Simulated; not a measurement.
# Transmission past a defect: (2,2) C nanotube, B in place of one C, part 3 of 4

Aim: how much does this defect scatter, and at which energies?

DFT PBE, plane waves, PAW; relaxation of a wire's period (the session's first sound run).

So far. Step 2 (Relaxing the period): The cell's length comes to 2.582 Å with spin left out. Step 3 (The perfect wire): At the computed energy nearest the Fermi level there are 2 channels a spin.

## 4. Relaxation of the scattering region

This step: DFT PBE, plane waves, PAW; relaxation of a junction in a wire, ends held.

System of this step: (2,2) C nanotube, B in place of one C. The cell holds 72 atoms: 71 C and 1 B. Its edges and angles: a = 9.512 Å, b = 9.512 Å, c = 23.238 Å, α = 90.0°, β = 90.0°, γ = 90.0°. Regions: held atoms, 48 atoms (48 C); free atoms, 24 atoms (23 C and 1 B). Vacuum lies along a and b. The structure's axis is c.

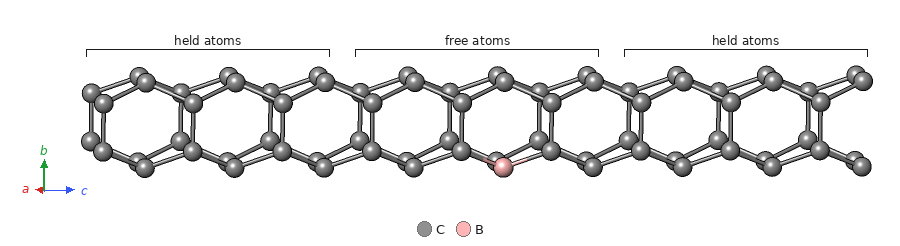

The cell of this step (carbon grey, boron pink).

24 atoms at the defect are free to relax, while 48 stay where the perfect wire has them, so that the ends still repeat as a lead. The cutoff is set under the files' recommended one to save time.

input.yaml reads:

```yaml
crystal:
  lattice:
    - [9.512, 0.0, 0.0]
    - [0.0, 9.512, 0.0]
    - [0.0, 0.0, 23.2376331343]
  atoms:
    - { symbol: C, position: [0.620405368, 0.586106373, 0.0] }
    - { symbol: C, position: [0.636093403, 0.441334353, 0.0] }
    - { symbol: C, position: [0.413893627, 0.620405368, 0.055555556] }
    - { symbol: C, position: [0.558665647, 0.636093403, 0.055555556] }
    - { symbol: C, position: [0.441334353, 0.363906597, 0.055555556] }
    - { symbol: C, position: [0.586106373, 0.379594632, 0.055555556] }
    - { symbol: C, position: [0.363906597, 0.558665647, 0.0] }
    - { symbol: C, position: [0.379594632, 0.413893627, 0.0] }
    - { symbol: C, position: [0.620405368, 0.586106373, 0.111111111] }
    - { symbol: C, position: [0.636093403, 0.441334353, 0.111111111] }
    - { symbol: C, position: [0.413893627, 0.620405368, 0.166666667] }
    - { symbol: C, position: [0.558665647, 0.636093403, 0.166666667] }
    - { symbol: C, position: [0.441334353, 0.363906597, 0.166666667] }
    - { symbol: C, position: [0.586106373, 0.379594632, 0.166666667] }
    - { symbol: C, position: [0.363906597, 0.558665647, 0.111111111] }
    - { symbol: C, position: [0.379594632, 0.413893627, 0.111111111] }
    - { symbol: C, position: [0.620405368, 0.586106373, 0.222222222] }
    - { symbol: C, position: [0.636093403, 0.441334353, 0.222222222] }
    - { symbol: C, position: [0.413893627, 0.620405368, 0.277777778] }
    - { symbol: C, position: [0.558665647, 0.636093403, 0.277777778] }
    - { symbol: C, position: [0.441334353, 0.363906597, 0.277777778] }
    - { symbol: C, position: [0.586106373, 0.379594632, 0.277777778] }
    - { symbol: C, position: [0.363906597, 0.558665647, 0.222222222] }
    - { symbol: C, position: [0.379594632, 0.413893627, 0.222222222] }
    - { symbol: C, position: [0.620405368, 0.586106373, 0.333333333] }
    - { symbol: C, position: [0.636093403, 0.441334353, 0.333333333] }
    - { symbol: C, position: [0.413893627, 0.620405368, 0.388888889] }
    - { symbol: C, position: [0.558665647, 0.636093403, 0.388888889] }
    - { symbol: C, position: [0.441334353, 0.363906597, 0.388888889] }
    - { symbol: C, position: [0.586106373, 0.379594632, 0.388888889] }
    - { symbol: C, position: [0.363906597, 0.558665647, 0.333333333] }
    - { symbol: C, position: [0.379594632, 0.413893627, 0.333333333] }
    - { symbol: C, position: [0.620405368, 0.586106373, 0.444444444] }
    - { symbol: C, position: [0.636093403, 0.441334353, 0.444444444] }
    - { symbol: C, position: [0.413893627, 0.620405368, 0.5] }
    - { symbol: C, position: [0.558665647, 0.636093403, 0.5] }
    - { symbol: B, position: [0.441334353, 0.363906597, 0.5], spin: 0.3 }
    - { symbol: C, position: [0.586106373, 0.379594632, 0.5] }
    - { symbol: C, position: [0.363906597, 0.558665647, 0.444444444] }
    - { symbol: C, position: [0.379594632, 0.413893627, 0.444444444] }
    - { symbol: C, position: [0.620405368, 0.586106373, 0.555555556] }
    - { symbol: C, position: [0.636093403, 0.441334353, 0.555555556] }
    - { symbol: C, position: [0.413893627, 0.620405368, 0.611111111] }
    - { symbol: C, position: [0.558665647, 0.636093403, 0.611111111] }
    - { symbol: C, position: [0.441334353, 0.363906597, 0.611111111] }
    - { symbol: C, position: [0.586106373, 0.379594632, 0.611111111] }
    - { symbol: C, position: [0.363906597, 0.558665647, 0.555555556] }
    - { symbol: C, position: [0.379594632, 0.413893627, 0.555555556] }
    - { symbol: C, position: [0.620405368, 0.586106373, 0.666666667] }
    - { symbol: C, position: [0.636093403, 0.441334353, 0.666666667] }
    - { symbol: C, position: [0.413893627, 0.620405368, 0.722222222] }
    - { symbol: C, position: [0.558665647, 0.636093403, 0.722222222] }
    - { symbol: C, position: [0.441334353, 0.363906597, 0.722222222] }
    - { symbol: C, position: [0.586106373, 0.379594632, 0.722222222] }
    - { symbol: C, position: [0.363906597, 0.558665647, 0.666666667] }
    - { symbol: C, position: [0.379594632, 0.413893627, 0.666666667] }
    - { symbol: C, position: [0.620405368, 0.586106373, 0.777777778] }
    - { symbol: C, position: [0.636093403, 0.441334353, 0.777777778] }
    - { symbol: C, position: [0.413893627, 0.620405368, 0.833333333] }
    - { symbol: C, position: [0.558665647, 0.636093403, 0.833333333] }
    - { symbol: C, position: [0.441334353, 0.363906597, 0.833333333] }
    - { symbol: C, position: [0.586106373, 0.379594632, 0.833333333] }
    - { symbol: C, position: [0.363906597, 0.558665647, 0.777777778] }
    - { symbol: C, position: [0.379594632, 0.413893627, 0.777777778] }
    - { symbol: C, position: [0.620405368, 0.586106373, 0.888888889] }
    - { symbol: C, position: [0.636093403, 0.441334353, 0.888888889] }
    - { symbol: C, position: [0.413893627, 0.620405368, 0.944444444] }
    - { symbol: C, position: [0.558665647, 0.636093403, 0.944444444] }
    - { symbol: C, position: [0.441334353, 0.363906597, 0.944444444] }
    - { symbol: C, position: [0.586106373, 0.379594632, 0.944444444] }
    - { symbol: C, position: [0.363906597, 0.558665647, 0.888888889] }
    - { symbol: C, position: [0.379594632, 0.413893627, 0.888888889] }
magnetization:
  spin_polarized: true
kpoints:
  mp_grid: { grid: [1, 1, 1] }
scf:
  occupations: { method: fermi_dirac, width: 0.1 }
hamiltonian:
  xc: pbe
relax:
  constraints:
    - { sites: [0, 1, 2, 3, 4, 5, 6, 7, 8, 9, 10, 11, 12, 13, 14, 15, 16, 17, 18, 19, 20, 21, 22, 23, 48, 49, 50, 51, 52, 53, 54, 55, 56, 57, 58, 59, 60, 61, 62, 63, 64, 65, 66, 67, 68, 69, 70, 71] }
  f_tol: 0.07
  max_steps: 30
basis:
  ecutwfc: "340 eV"
```

Run with:

```
> dft run input.yaml --threads 4 --pin off --max-ram 16384MiB --backend cpu --events-out ev --progress --plain --runs-dir out
```

Numbers of over 12 decimals in the logs are rounded to 6 here.

Output:

```text
[...]
Warning: crystal.symmetry: narrowed to the stabiliser of the relax constraints — unitary ops 2 → 1; lowered at sites 24, 25, 30, 31, 48, 49, 54, 55 (the operations that carried what is held of a site onto what its image site leaves free; the constrained walk keeps no symmetry that its constraints do not admit)
[...]
Crystal: 72 atoms, lattice volume = 2102.498 Å³
Basis set: ecut = 340 eV, 29909 PW (Γ), exchange–correlation on 120×120×288 points (8 copies of the dense FFT grid, shifted against one another)
Bands: 216, of which v1, the nominal top of the filled ones, is band 144 counted from 1 (143 counted from 0)
Symmetry: 1 space group operations
k-points: 1
[...]
Starting moments: Σ|m| = 0.3 μB on 1 of 72 sites
[...]
SCF iter   1: F=—  HF=-17930.984082 eV  |F-HF|=—  |Δ(HF+E_count)|=         —  Δρ=3.44e-2 (↑3.42e-2 ↓3.44e-2)  dr2=1.12e2  dr2_m=1.15e-2  M=0.027 μB ∫|m|=0.081 μB  β_m=0.30  ethr=3.10e-3  ⟨swp⟩=10.0  Hψ=2732  notcnv=0  defer=41
[...]
spin=Collinear: Resta preconditioning applied to the charge; magnetization (m = ρ↑ − ρ↓) channel mixes plain (no charge-response kernel on spin).
SCF iter   2: F=—  HF=-17906.612153 eV  |F-HF|=—  |Δ(HF+E_count)|=    2.44e1  Δρ=2.16e-2 (↑2.15e-2 ↓2.16e-2)  dr2=5.71e1  dr2_m=6.07e-3  M=0.010 μB ∫|m|=0.064 μB  β_m=0.30  ethr=3.10e-3  ⟨swp⟩=4.0  Hψ=1122  notcnv=0  defer=84
[...]
spin=Collinear: LDOS preconditioning applied to the charge; magnetization (m = ρ↑ − ρ↓) channel mixes plain (no charge-response kernel on spin).
SCF iter   3: F=—  HF=-17898.358452 eV  |F-HF|=—  |Δ(HF+E_count)|=    8.25e0  Δρ=1.41e-2 (↑1.41e-2 ↓1.41e-2)  dr2=2.29e1  dr2_m=3.34e-3  M=0.009 μB ∫|m|=0.053 μB  β_m=0.30  ethr=3.10e-3  ⟨swp⟩=3.0  Hψ=726  notcnv=0  defer=74
[...]
SCF iter   8: F=—  HF=-17893.589007 eV  |F-HF|=—  |Δ(HF+E_count)|=   4.66e-4  Δρ=2.64e-4 (↑2.48e-4 ↓2.64e-4)  dr2=1.50e-2  dr2_m=1.96e-4  M=0.010 μB ∫|m|=0.024 μB  β_m=0.30  ethr=5.03e-5  ⟨swp⟩=3.0  Hψ=566  notcnv=0  defer=74
[...]
spin-set hold released at iteration 8 (site moments contracting): the magnetisation degrees of freedom join the quasi-Newton model from the next iteration; the mixer history was flushed
SCF iter   9: F=—  HF=-17893.589063 eV  |F-HF|=—  |Δ(HF+E_count)|=   5.61e-5  Δρ=1.93e-4 (↑1.81e-4 ↓1.93e-4)  dr2=7.66e-3  dr2_m=1.18e-4  M=0.009 μB ∫|m|=0.021 μB  β_m=0.60  ethr=5.24e-6  ⟨swp⟩=1.0  Hψ=358  notcnv=0  defer=74
[...]
SCF iter  12: F=-17893.589871 eV  HF=-17893.589875 eV  |F-HF|=3.19e-6  |Δ(HF+E_count)|=   1.50e-5  Δρ=6.68e-6 (↑6.68e-6 ↓6.41e-6)  dr2=7.93e-6  dr2_m=6.55e-8  M=0.002 μB ∫|m|=0.004 μB  ethr=2.62e-8  ⟨swp⟩=3.0  Hψ=966  notcnv=0
WARN: the starting moments were not kept: the SCF closed with an absolute magnetisation of 4.4e-3 μB, where they sum to 0.3 μB in size (1 site). That is at most 0.1 of that sum. Measured as dr2_m measures the in/out step, that magnetisation stands 4.8e-7 eV from none, at or under the dr2_threshold of 1.0e-4 eV: it is no larger than a step whose dr2_m would equal this threshold. The system may hold no moment; this SCF [...]
SCF 1 converged in 12 iterations: F = -17893.589871 eV  dr2 = 7.93e-6
[...]
relax step   1: F+E_penalty+E_count = -17893.58987142 eV  Δ(F+E_penalty+E_count) = +0.000e0 eV  max|allowed force component| = 6.426e0 eV/Å  Δτ_max = 0.0000 Å  (12 SCF iters, dr2 threshold 1.00e-4 eV, accepted)
[...]
Starting moments: Σ|m| = 0.3 μB on 1 of 72 sites; this step starts from the density that it was given
[...]
SCF iter   7: F=-17894.221212 eV  HF=-17894.221214 eV  |F-HF|=1.70e-6  |Δ(HF+E_count)|=   2.13e-5  Δρ=6.03e-6 (↑6.03e-6 ↓6.01e-6)  dr2=6.70e-6  dr2_m=1.58e-8  M=-0.001 μB ∫|m|=0.002 μB  ethr=2.51e-8  ⟨swp⟩=3.0  Hψ=1014  notcnv=0
the starting moments were not kept: the SCF closed with an absolute magnetisation of 2.2e-3 μB, where they sum to 0.3 μB in size (1 site). That is at most 0.1 of that sum. Measured as dr2_m measures the in/out step, that magnetisation stands 2.0e-7 eV from none, at or under the dr2_threshold of 1.0e-4 eV: it is no larger than a step whose dr2_m would equal this threshold.
SCF 2 converged in 7 iterations: F = -17894.221212 eV  dr2 = 6.70e-6
[...]
relax step   2: F+E_penalty+E_count = -17894.22121223 eV  Δ(F+E_penalty+E_count) = -6.313e-1 eV  max|allowed force component| = 3.105e0 eV/Å  Δτ_max = 0.0980 Å  (7 SCF iters, dr2 threshold 1.00e-4 eV, accepted)
[...]
SCF iter   6: F=-17894.193262 eV  HF=-17894.193289 eV  |F-HF|=2.70e-5  |Δ(HF+E_count)|=   6.46e-5  Δρ=1.71e-5 (↑1.69e-5 ↓1.71e-5)  dr2=5.94e-5  dr2_m=5.38e-9  M=-0.001 μB ∫|m|=0.001 μB  ethr=3.48e-8  ⟨swp⟩=3.0  Hψ=1382  notcnv=0
[...]
SCF 3 converged in 6 iterations: F = -17894.193262 eV  dr2 = 5.94e-5
[...]
relax step   3: F+E_penalty+E_count = -17894.19326240 eV  Δ(F+E_penalty+E_count) = +2.795e-2 eV  max|allowed force component| = 2.212e0 eV/Å  Δτ_max = 0.1027 Å  (6 SCF iters, dr2 threshold 1.00e-4 eV, rejected (line search))
[...]
relax step   4: F+E_penalty+E_count = -17894.40072287 eV  Δ(F+E_penalty+E_count) = -1.795e-1 eV  max|allowed force component| = 1.096e0 eV/Å  Δτ_max = 0.0495 Å  (10 SCF iters, accepted)
[...]
relax step   5: F+E_penalty+E_count = -17894.43609885 eV  Δ(F+E_penalty+E_count) = -3.538e-2 eV  max|allowed force component| = 2.680e-1 eV/Å  Δτ_max = 0.0658 Å  (6 SCF iters, dr2 threshold 1.00e-4 eV, accepted)
SCF iter   1: F=—  HF=-17894.443160 eV  |F-HF|=—  |Δ(HF+E_count)|=         —  Δρ=3.44e-4 (↑3.44e-4 ↓3.44e-4)  dr2=7.55e-3  dr2_m=1.65e-7  M=-0.001 μB ∫|m|=0.001 μB  β_m=0.30  ethr=4.21e-5  ⟨swp⟩=2.0  Hψ=868  notcnv=0  defer=66
[...]
SCF iter   7: F=-17894.441808 eV  HF=-17894.441808 eV  |F-HF|=4.14e-8  |Δ(HF+E_count)|=   1.36e-7  Δρ=7.16e-7 (↑6.62e-7 ↓7.16e-7)  dr2=8.22e-8  dr2_m=1.82e-10  M=-0.000 μB ∫|m|=0.001 μB  ethr=3.48e-11  ⟨swp⟩=4.0  Hψ=1210  notcnv=0
[...]
SCF 6 converged in 7 iterations: F = -17894.441808 eV  dr2 = 8.22e-8
relax step   6: F+E_penalty+E_count = -17894.44180844 eV  Δ(F+E_penalty+E_count) = -5.710e-3 eV  max|allowed force component| = 5.195e-2 eV/Å  Δτ_max = 0.0128 Å  (7 SCF iters, accepted)
SCF converged after 7 iterations
Magnetization: -0.0003 μB (143.4999 up, 143.5001 down)
Absolute magnetization: 0.0006 μB (∫|ρ↑−ρ↓|, with the PAW one-centre terms)
[...]
Per-site moments (μB) at R_I (Å): [(1.4800303530330151e-6, 0.571367), (-1.260777044565418e-6, 0.571367), (5.517101546981661e-8, 0.571367), (-1.0654580219568323e-8, 0.571367), (-4.289443249400231e-7, 0.571367), (6.859473920975505e-7, 0.571367), (8.042216524055578e-7, 0.571367), (-6.985191401226806e-7, 0.571367), (-8.798582508581996e-7, 0.571367), (6.901606155208976e-7, 0.571367), (6.513681456416901e-7, 0.571367), (-6. [...]
Free energy (F): -17894.441808 eV
[...]
Internal energy: -17893.718855 eV  (E = F + TS)
E sigma→0 (E₀):  -17894.080332 eV
Entropy (-TS):   -0.722953 eV (-10.041 meV/atom)
Fermi energy:    -0.882531 eV
[...]
--- Forces (eV/Å), atoms counted from 1 ---
  atom   1  C      0.01253688     0.08151299     0.00179633
  atom   2  C      0.00450311    -0.07603953     0.00076244
  atom   3  C     -0.10001257     0.00231832     0.00017386
  atom   4  C      0.10201348     0.00921886     0.00897359
  atom   5  C     -0.08121979    -0.00726564    -0.01225619
  atom   6  C      0.08848739    -0.00660063    -0.00419747
  atom   7  C     -0.01721010     0.10650586    -0.00082733
  atom   8  C      0.00947710    -0.10782307    -0.00243489
  atom   9  C     -0.00197209     0.11675146    -0.00413713
  atom  10  C      0.01091710    -0.12302334     0.01788342
  atom  11  C     -0.10259037    -0.00266536     0.00840446
  atom  12  C      0.09672254     0.01858522     0.00513536
  atom  13  C     -0.14546361     0.00907591    -0.01032212
  atom  14  C      0.12515521    -0.00899473    -0.01617970
  atom  15  C     -0.01190471     0.10176093     0.00989080
  atom  16  C      0.00250878    -0.11311011     0.02359490
  atom  17  C      0.01162883     0.16001174     0.08326659
  atom  18  C      0.05035424    -0.13463837     0.06758340
  atom  19  C      0.01121114     0.03520911     0.15682236
  atom  20  C     -0.00766976    -0.04897718     0.26010131
  atom  21  C     -0.07377392    -0.00145298    -0.22079127
  atom  22  C      0.08598152     0.00734342     0.22094842
  atom  23  C     -0.02147174     0.13303387     0.03730336
  atom  24  C      0.00864250    -0.12025070    -0.05987326
  atom  25  C      0.00592872     0.02528892     0.00246544
  atom  26  C      0.01060137    -0.02088210     0.01116860
  atom  27  C     -0.01678036     0.01069714     0.02059297
  atom  28  C      0.00895008    -0.00266106     0.02104446
  atom  29  C      0.00564221     0.00206950     0.05194642
  atom  30  C     -0.00484872     0.00470511     0.00829756
  atom  31  C     -0.00817587     0.00125398    -0.00499993
  atom  32  C     -0.00822345     0.00730387     0.00060799
  atom  33  C     -0.00235295    -0.01353279     0.01513654
  atom  34  C     -0.00237201     0.00864662     0.00487503
  atom  35  C      0.01338397    -0.01810080     0.00214640
  atom  36  C     -0.00533922    -0.03512907    -0.00566165
  atom  37  B      0.00911932     0.01291191    -0.00179673
  atom  38  C     -0.01380844     0.02744926     0.00103648
  atom  39  C      0.01153452    -0.03645511     0.00738708
  atom  40  C     -0.00295977     0.02664688     0.00519331
[...]
atom  61  C     -0.14883231     0.00353272    -0.00187626
  atom  62  C      0.12978640    -0.00067427     0.01443007
  atom  63  C     -0.01829579     0.15538067    -0.01234154
  atom  64  C      0.00170151    -0.14160929     0.04024455
  atom  65  C     -0.00376462     0.12501973    -0.00244171
  atom  66  C      0.01200107    -0.12859783    -0.01933712
  atom  67  C     -0.09708424     0.00064260    -0.00016943
  atom  68  C      0.09665097     0.01176153    -0.00929405
  atom  69  C     -0.08373471    -0.00510318     0.01452388
  atom  70  C      0.08965561    -0.00770830     0.00410108
  atom  71  C     -0.01179903     0.09622028    -0.00667271
  atom  72  C     -0.00036758    -0.10547562    -0.01875157
  max |Σ_I F_I| component: 3.99e-4 eV/Å
--- Relaxed structure (6 steps of the walk, 5 accepted, 0 SCFs on fresh bases) ---
  F+E_penalty+E_count = -17894.44180844 eV   max|allowed force component| = 5.195e-2 eV/Å
  atoms:
    - { symbol: C, position: [0.620405368, 0.586106373, 0.0] }
    - { symbol: C, position: [0.636093, 0.441334, 0.0] }
    - { symbol: C, position: [0.413894, 0.620405368, 0.055556] }
    - { symbol: C, position: [0.558665647, 0.636093, 0.055556] }
    - { symbol: C, position: [0.441334, 0.363907, 0.055556] }
    - { symbol: C, position: [0.586106373, 0.379595, 0.055556] }
    - { symbol: C, position: [0.363907, 0.558665647, 0.0] }
    - { symbol: C, position: [0.379595, 0.413894, 0.0] }
    - { symbol: C, position: [0.620405368, 0.586106373, 0.111111] }
    - { symbol: C, position: [0.636093, 0.441334, 0.111111] }
    - { symbol: C, position: [0.413894, 0.620405368, 0.166667] }
    - { symbol: C, position: [0.558665647, 0.636093, 0.166667] }
    - { symbol: C, position: [0.441334, 0.363907, 0.166667] }
    - { symbol: C, position: [0.586106373, 0.379595, 0.166667] }
    - { symbol: C, position: [0.363907, 0.558665647, 0.111111] }
    - { symbol: C, position: [0.379595, 0.413894, 0.111111] }
    - { symbol: C, position: [0.620405368, 0.586106373, 0.222222] }
    - { symbol: C, position: [0.636093, 0.441334, 0.222222] }
    - { symbol: C, position: [0.413894, 0.620405368, 0.277778] }
    - { symbol: C, position: [0.558665647, 0.636093, 0.277778] }
    - { symbol: C, position: [0.441334, 0.363907, 0.277778] }
    - { symbol: C, position: [0.586106373, 0.379595, 0.277778] }
    - { symbol: C, position: [0.363907, 0.558665647, 0.222222] }
    - { symbol: C, position: [0.379595, 0.413894, 0.222222] }
    - { symbol: C, position: [0.619726, 0.585612, 0.334000] }
    - { symbol: C, position: [0.635065, 0.441114, 0.333868] }
    - { symbol: C, position: [0.411722, 0.618481, 0.389907] }
    - { symbol: C, position: [0.557587, 0.633712, 0.390355] }
    - { symbol: C, position: [0.439697, 0.363268, 0.387919] }
    - { symbol: C, position: [0.584641, 0.379030, 0.389636] }
    - { symbol: C, position: [0.363435, 0.558541, 0.333705] }
    - { symbol: C, position: [0.379280, 0.413199, 0.332818] }
    - { symbol: C, position: [0.620540, 0.587989, 0.445580] }
    - { symbol: C, position: [0.635096, 0.438531, 0.446313] }
    - { symbol: C, position: [0.408815, 0.615136, 0.500130] }
    - { symbol: C, position: [0.556329, 0.636591, 0.500134] }
    - { symbol: B, position: [0.437107, 0.351497, 0.500006] }
    - { symbol: C, position: [0.602212, 0.367444, 0.500125] }
    - { symbol: C, position: [0.360759, 0.554084, 0.444522] }
    - { symbol: C, position: [0.373109, 0.406645, 0.442787] }
    - { symbol: C, position: [0.620908, 0.588081, 0.554668] }
[...]
- { symbol: C, position: [0.441334, 0.363907, 0.833333] }
    - { symbol: C, position: [0.586106373, 0.379595, 0.833333] }
    - { symbol: C, position: [0.363907, 0.558665647, 0.777778] }
    - { symbol: C, position: [0.379595, 0.413894, 0.777778] }
    - { symbol: C, position: [0.620405368, 0.586106373, 0.888889] }
    - { symbol: C, position: [0.636093, 0.441334, 0.888889] }
    - { symbol: C, position: [0.413894, 0.620405368, 0.944444] }
    - { symbol: C, position: [0.558665647, 0.636093, 0.944444] }
    - { symbol: C, position: [0.441334, 0.363907, 0.944444] }
    - { symbol: C, position: [0.586106373, 0.379595, 0.944444] }
    - { symbol: C, position: [0.363907, 0.558665647, 0.888889] }
    - { symbol: C, position: [0.379595, 0.413894, 0.888889] }
```

It took 69 s on 4 threads of Arm Neoverse V2, shared host; peak memory 2 GiB.

[end of part 3 of 4]

[Logs are printed without paths, hosts, clocks, repeated set-up lines and the standing remarks that a program may print on its own settings, such as how far it seeks lower states.]

[Hosts, paths, dates, database ids (printed as entryN), source tags and the programs' standing remarks are cut or masked in the printed files.]
